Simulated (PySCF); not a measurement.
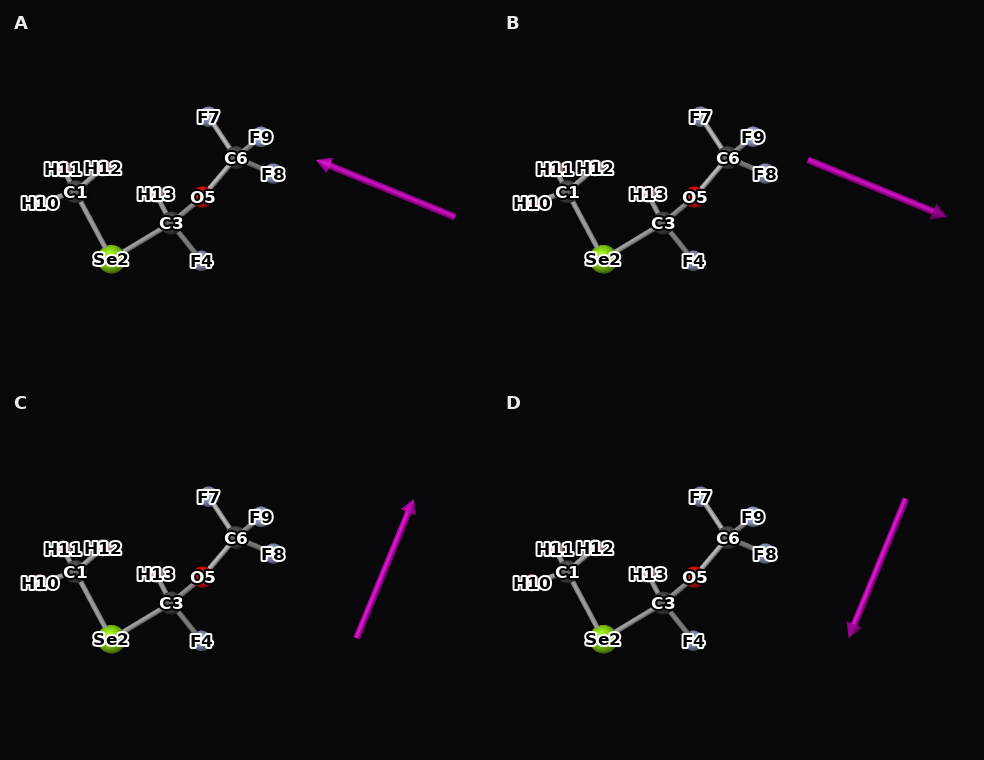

The same molecule four times, each with an arrow. The computed structure is the end point of a GFN2-xTB optimisation. No frequency run is at hand to confirm it as a minimum. Method: ωB97X-D/def2-SVPD, gas phase (PySCF 2.14.0).

> Which arrow points along the dipole moment, from the negative to the positive end?

A. The dipole moment is 2.71 D; it points from the side of F8 to the side of H10 (the outermost atoms at the two ends).

The geometry is semi-empirical. Around Se such bond lengths and angles can be off by a tenth of an ångström or more and by several degrees, and values that hang on the shape move with them.

The TDDFT wB97X-D/def2-SVPD run behind this (13 atoms in its input) needed 95 s on one thread (processor not recorded).
